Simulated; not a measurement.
# Au(100) / 5.25 Å vacuum / Au(100): current against voltage, part 2 of 2

Aim: the current through Au(100) / 5.25 Å vacuum / Au(100) against voltage, with the density solved under bias.

unnamed code; plane-wave DFT, PBE, PAW files; density and current solved under bias between two reservoirs (Landauer), atoms on ideal sites.

So far. Step 2 (Under bias): The biased cycles converged, and the potential of a lead differs from one period to the next by at most 214 meV, more than the few hundredths of an eV wanted.

### 4. The same junction, with changed settings: basis.ecutwfc = "800 eV"

The run is repeated with changed settings as a check of sensitivity.

This step: plane-wave DFT, PBE, PAW files; density and current solved under bias between two reservoirs (Landauer), atoms on ideal sites; changed: basis.ecutwfc = "800 eV".

input.yaml reads:

```yaml
crystal:
  lattice:
    - [2.8837582304, 0.0, 0.0]
    - [0.0, 2.8837582304, 0.0]
    - [0.0, 0.0, 64.11075]
  atoms:
    - { symbol: Au, position: [0.0, 0.0, 0.1091860569] }
    - { symbol: Au, position: [0.5, 0.5, 0.1409923453] }
    - { symbol: Au, position: [0.0, 0.0, 0.1727986336] }
    - { symbol: Au, position: [0.5, 0.5, 0.204604922] }
    - { symbol: Au, position: [0.0, 0.0, 0.2364112103] }
    - { symbol: Au, position: [0.5, 0.5, 0.2682174986] }
    - { symbol: Au, position: [0.0, 0.0, 0.300023787] }
    - { symbol: Au, position: [0.5, 0.5, 0.3318300753] }
    - { symbol: Au, position: [0.0, 0.0, 0.3636363636] }
    - { symbol: Au, position: [0.5, 0.5, 0.395442652] }
    - { symbol: Au, position: [0.0, 0.0, 0.4272489403] }
    - { symbol: Au, position: [0.5, 0.5, 0.4590552286] }
    - { symbol: Au, position: [0.5, 0.5, 0.5409447714] }
    - { symbol: Au, position: [0.0, 0.0, 0.5727510597] }
    - { symbol: Au, position: [0.5, 0.5, 0.604557348] }
    - { symbol: Au, position: [0.0, 0.0, 0.6363636364] }
    - { symbol: Au, position: [0.5, 0.5, 0.6681699247] }
    - { symbol: Au, position: [0.0, 0.0, 0.699976213] }
    - { symbol: Au, position: [0.5, 0.5, 0.7317825014] }
    - { symbol: Au, position: [0.0, 0.0, 0.7635887897] }
    - { symbol: Au, position: [0.5, 0.5, 0.795395078] }
    - { symbol: Au, position: [0.0, 0.0, 0.8272013664] }
    - { symbol: Au, position: [0.5, 0.5, 0.8590076547] }
    - { symbol: Au, position: [0.0, 0.0, 0.8908139431] }
kpoints:
  mp_grid: { grid: [7, 7, 1] }
hamiltonian:
  xc: pbe
scf:
  occupations: { method: fermi_dirac, width: 0.1 }
  max_iter: 80
output:
  current_voltage:
    leads: [[5, 7], [17, 19]]
    bias: [0.3, 0.6, 1.0, 1.5, 2.0]
    kmesh: [14, 14]
    de: 0.036
    electrode_ends: [11, 12]
  write_potential: true
  write_density: true
  volumetric_format: npy
basis:
  ecutwfc: "800 eV"
```

Launch:

```sh
dft run input.yaml --threads 4 --pin off --max-ram 15360MiB --backend cpu --events-out ev --progress --plain --runs-dir out
```

Numbers of over 12 decimals in the logs are rounded to 6 here.

The program printed:

```text
[...]
Crystal: 24 atoms, lattice volume = 533.149 Å³
Basis set: ecut = 800 eV, 27479 PW (Γ)
Bands: 274, of which v1, the nominal top of the filled ones, is band 228 counted from 1 (227 counted from 0)
Symmetry: 16 space group operations
[...]
k-points: 10 of 49
[...]
SCF iter   1: F=—  HF=-315582.172111 eV  |F-HF|=—  |Δ(HF+E_count)|=         —  Δρ=4.77e-3  dr2=8.04e0  ethr=1.77e-3  ⟨swp⟩=6.1  Hψ=10290  notcnv=0  defer=176
[...]
SCF iter   8: F=-315581.977850 eV  HF=-315581.977850 eV  |F-HF|=9.08e-9  |Δ(HF+E_count)|=   9.49e-9  Δρ=1.51e-6  dr2=2.08e-8  ethr=2.19e-11  ⟨swp⟩=15.0  Hψ=12645  notcnv=0
SCF 1 converged in 8 iterations: F = -315581.977850 eV  dr2 = 2.08e-8
[...]
bias +0 V, iteration  1: dr2 1.48e-1 eV, mean Fermi level 14.5882 eV
bias +0 V, iteration  2: dr2 6.62e-3 eV, mean Fermi level 14.5861 eV
bias +0 V, iteration  3: dr2 9.88e-4 eV, mean Fermi level 14.5872 eV
bias +0 V, iteration  4: dr2 7.17e-5 eV, mean Fermi level 14.5875 eV
bias +0 V, iteration  5: dr2 5.98e-6 eV, mean Fermi level 14.5874 eV
bias +0 V, iteration  6: dr2 3.01e-7 eV, mean Fermi level 14.5874 eV
bias +0 V, iteration  7: dr2 2.25e-8 eV, mean Fermi level 14.5874 eV
bias +0.3 V, iteration  1: dr2 1.51e1 eV, mean Fermi level 14.5931 eV
bias +0.3 V, iteration  2: dr2 3.11e0 eV, mean Fermi level 14.5880 eV
bias +0.3 V, iteration  3: dr2 9.65e-4 eV, mean Fermi level 14.5881 eV
bias +0.3 V, iteration  4: dr2 3.00e-4 eV, mean Fermi level 14.5876 eV
bias +0.3 V, iteration  5: dr2 1.06e-5 eV, mean Fermi level 14.5876 eV
bias +0.3 V, iteration  6: dr2 6.82e-7 eV, mean Fermi level 14.5876 eV
bias +0.3 V, iteration  7: dr2 1.54e-8 eV, mean Fermi level 14.5876 eV
bias +0.6 V, iteration  1: dr2 2.22e-5 eV, mean Fermi level 14.5878 eV
bias +0.6 V, iteration  2: dr2 1.27e-6 eV, mean Fermi level 14.5876 eV
bias +0.6 V, iteration  3: dr2 3.67e-7 eV, mean Fermi level 14.5876 eV
bias +0.6 V, iteration  4: dr2 7.18e-9 eV, mean Fermi level 14.5876 eV
bias +1 V, iteration  1: dr2 9.64e-4 eV, mean Fermi level 14.5875 eV
bias +1 V, iteration  2: dr2 2.16e-4 eV, mean Fermi level 14.5872 eV
bias +1 V, iteration  3: dr2 9.12e-7 eV, mean Fermi level 14.5869 eV
bias +1 V, iteration  4: dr2 2.34e-7 eV, mean Fermi level 14.5869 eV
bias +1 V, iteration  5: dr2 1.64e-8 eV, mean Fermi level 14.5869 eV
bias +1.5 V, iteration  1: dr2 5.93e-3 eV, mean Fermi level 14.5853 eV
bias +1.5 V, iteration  2: dr2 3.77e-4 eV, mean Fermi level 14.5845 eV
bias +1.5 V, iteration  3: dr2 1.90e-5 eV, mean Fermi level 14.5844 eV
bias +1.5 V, iteration  4: dr2 1.51e-5 eV, mean Fermi level 14.5845 eV
bias +1.5 V, iteration  5: dr2 4.70e-7 eV, mean Fermi level 14.5844 eV
bias +1.5 V, iteration  6: dr2 7.83e-8 eV, mean Fermi level 14.5844 eV
bias +2 V, iteration  1: dr2 6.34e-4 eV, mean Fermi level 14.5842 eV
bias +2 V, iteration  2: dr2 1.76e-4 eV, mean Fermi level 14.5841 eV
bias +2 V, iteration  3: dr2 1.31e-5 eV, mean Fermi level 14.5841 eV
bias +2 V, iteration  4: dr2 8.14e-7 eV, mean Fermi level 14.5840 eV
bias +2 V, iteration  5: dr2 1.44e-7 eV, mean Fermi level 14.5840 eV
bias +2 V, iteration  6: dr2 3.40e-8 eV, mean Fermi level 14.5840 eV
transmission: 159 of 1548 steps passed
transmission: 315 of 1548 steps passed
[...]
transmission: 1548 of 1548 steps passed
[...]
SCF converged after 8 iterations
Free energy (F): -315581.977850 eV
[...]
Internal energy: -315581.774580 eV  (E = F + TS)
E sigma→0 (E₀):  -315581.876215 eV
Entropy (-TS):   -0.203269 eV (-8.470 meV/atom)
Fermi energy:    14.570480 eV
[...]
--- Band table (eV; the first three rows and the last of 10) ---
  k-point 0: bands = [... 224 lower, 12.8271, 12.8271, 12.8805, 12.8805, 12.8808, 12.8808, 12.9510, 12.9510, ... 42 higher]
  k-point 1: bands = [... 224 lower, 12.7736, 12.7737, 12.8128, 12.8632, 12.9171, 12.9172, 12.9204, 12.9206, ... 42 higher]
  k-point 2: bands = [... 224 lower, 12.8118, 12.8119, 12.8187, 12.8189, 13.0922, 13.1283, 13.9926, 14.0412, ... 42 higher]
  k-point 9: bands = [... 224 lower, 16.7073, 16.7082, 17.2557, 17.2662, 17.2785, 17.2817, 17.8113, 17.8232, ... 42 higher]
--- Current–voltage curve ---
[...]
electrodes : end at 29.43 and 34.68 Å
  density    : 295 bands, filled at a thermal energy of 1.000e-1 eV; current at 300 K
[...]
At 0 V the conductance is 1.5461e-6 S, 1.8592e13 S/m².
```

Wall time 52 min (4 threads of Arm Neoverse V1, shared host); peak memory 9.4 GiB; 3.2 h of CPU time.

Numbers from this step:

```
free energy             : -315581.9778 eV
energy at zero smearing : -315581.8762 eV
```

Cell area 8.316 Å². Current through one cell, I against bias:

| bias (V) | current through one cell, I (μA) |
| --- | --- |
| 0.000 | 0 |
| 0.300 | 0.464 |
| 0.600 | 0.936 |
| 1.000 | 1.58 |
| 1.500 | 2.38 |
| 2.000 | 3.20 |

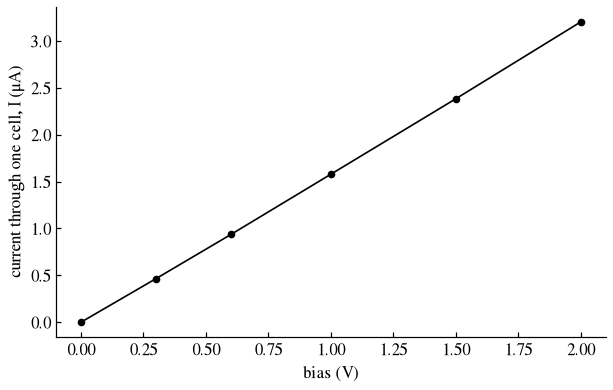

Current through one cell, I against bias.

Curves for up to five of the biases; the window between the two Fermi levels is ±V/2. Table of transmission per spin, zone mean by energy, zero at the mean Fermi level; read off at these points:

| energy (eV) | 0 V | 0.3 V | 0.6 V | 1.5 V | 2 V |
| --- | --- | --- | --- | --- | --- |
| -1.2 | - | - | - | - | 0.0172 |
| -1.0 | - | - | - | 0.0144 | 0.0218 |
| -0.8 | - | - | - | 0.0147 | 0.0150 |
| -0.6 | - | - | - | 0.0154 | 0.0166 |
| -0.4 | - | 0.0159 | 0.0160 | 0.0161 | 0.0172 |
| -0.2 | 0.0177 | 0.0176 | 0.0178 | 0.0178 | 0.0184 |
| 0.0 | 0.0199 | 0.0200 | 0.0199 | 0.0199 | 0.0195 |
| 0.2 | 0.0227 | 0.0226 | 0.0227 | 0.0219 | 0.0217 |
| 0.4 | - | 0.0258 | 0.0260 | 0.0244 | 0.0242 |
| 0.6 | - | - | - | 0.0279 | 0.0243 |
| 0.8 | - | - | - | 0.0279 | 0.0277 |
| 1.0 | - | - | - | 0.0323 | 0.0274 |
| 1.2 | - | - | - | - | 0.0319 |

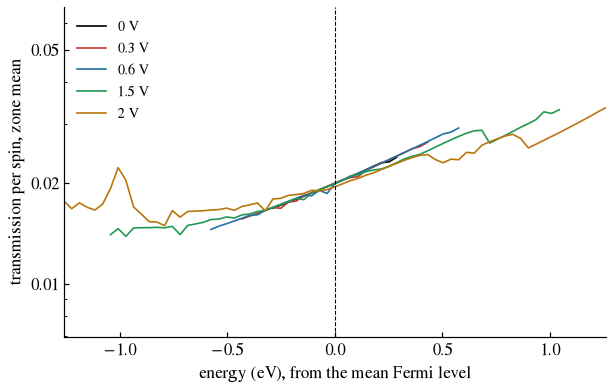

Transmission per spin, zone mean, plotted against energy.

Table of open channels of the leads at 0 V, zone mean by energy, zero at the Fermi level:

| energy (eV) | channels left | channels right |
| --- | --- | --- |
| -0.288 | 0.883 | 0.883 |
| -0.252 | 0.862 | 0.862 |
| -0.216 | 0.862 | 0.862 |
| -0.180 | 0.883 | 0.883 |
| -0.144 | 0.903 | 0.903 |
| -0.108 | 0.903 | 0.903 |
| -0.072 | 0.903 | 0.903 |
| -0.036 | 0.903 | 0.903 |
| 0.000 | 0.944 | 0.944 |
| 0.036 | 0.944 | 0.944 |
| 0.072 | 0.944 | 0.944 |
| 0.108 | 0.944 | 0.944 |
| 0.144 | 0.944 | 0.944 |
| 0.180 | 0.944 | 0.944 |
| 0.216 | 0.964 | 0.964 |
| 0.252 | 0.985 | 0.985 |
| 0.288 | 0.985 | 0.985 |

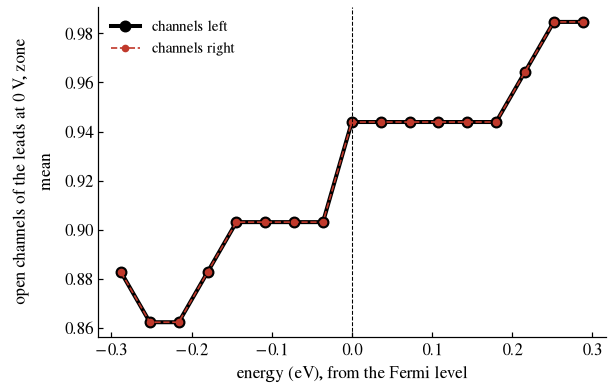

Open channels of the leads at 0 V, zone mean, plotted against energy.

The Hartree potential energy less that at 0 V, planar mean by z:

| z (Å) | 0.3 V (eV) | 0.6 V (eV) | 1 V (eV) | 1.5 V (eV) | 2 V (eV) |
| --- | --- | --- | --- | --- | --- |
| 0 | -0.00222 | -0.00387 | -0.00587 | -0.0117 | -0.0138 |
| 5 | 0.133 | 0.265 | 0.440 | 0.659 | 0.881 |
| 10 | 0.150 | 0.299 | 0.498 | 0.745 | 0.994 |
| 15 | 0.149 | 0.298 | 0.495 | 0.740 | 0.987 |
| 20 | 0.147 | 0.294 | 0.489 | 0.730 | 0.975 |
| 25 | 0.148 | 0.295 | 0.490 | 0.732 | 0.974 |
| 30 | 0.145 | 0.290 | 0.482 | 0.718 | 0.955 |
| 35 | -0.144 | -0.287 | -0.476 | -0.704 | -0.939 |
| 40 | -0.147 | -0.294 | -0.488 | -0.726 | -0.970 |
| 45 | -0.147 | -0.293 | -0.489 | -0.736 | -0.981 |
| 50 | -0.149 | -0.298 | -0.499 | -0.751 | -1.00 |
| 55 | -0.148 | -0.297 | -0.497 | -0.748 | -0.996 |
| 60 | -0.114 | -0.227 | -0.377 | -0.567 | -0.757 |

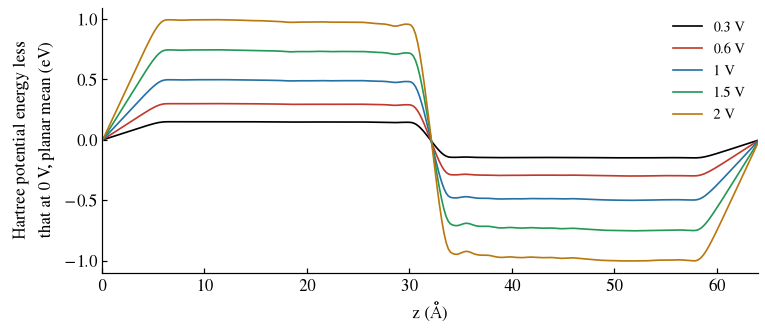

Hartree potential energy less that at 0 V, planar mean, plotted against z.

The conductance at 0 V is unchanged within 0.05 %.

### 5. Summary of results

```
conductance at 0 V       : 1.9e13 S/m²
current density at 0.3 V : 5.58e12 A/m²
current density at 0.6 V : 1.13e13 A/m²
current density at 1 V   : 1.90e13 A/m²
current density at 1.5 V : 2.87e13 A/m²
current density at 2 V   : 3.85e13 A/m²
voltage drop at 2 V      : 1.95 V
```

**Reading.** The junction passes 3.9e13 A/m² at 2 V and has a conductance of 1.9e13 S/m² at 0 V. With 0.020 G0 per surface cell the junction is in the tunnelling regime. 97.5 % of the bias falls between the cuts in the two leads at 2 V, the rest at the reservoirs. I/V changes by a factor of 1.0 from 0.3 to 2 V: the curve is close to ohmic. At such a bias the atoms are still frozen at their places and the functional is that of the ground state; both are approximations. The leads' potential fails to repeat by up to 214 meV, more than the few hundredths of an eV wanted. On every other k-point the current differs by up to 6.9 % (at 1.5 V), a sign, though no proof, that the mesh serves. Spin-orbit coupling is left out, which matters for Au.

[Logs are printed without paths, hosts, clocks, repeated set-up lines and the standing remarks that a program may print on its own settings, such as how far it seeks lower states.]

[Hosts, paths, dates, database ids (printed as entryN), source tags and the programs' standing remarks are cut or masked in the printed files.]
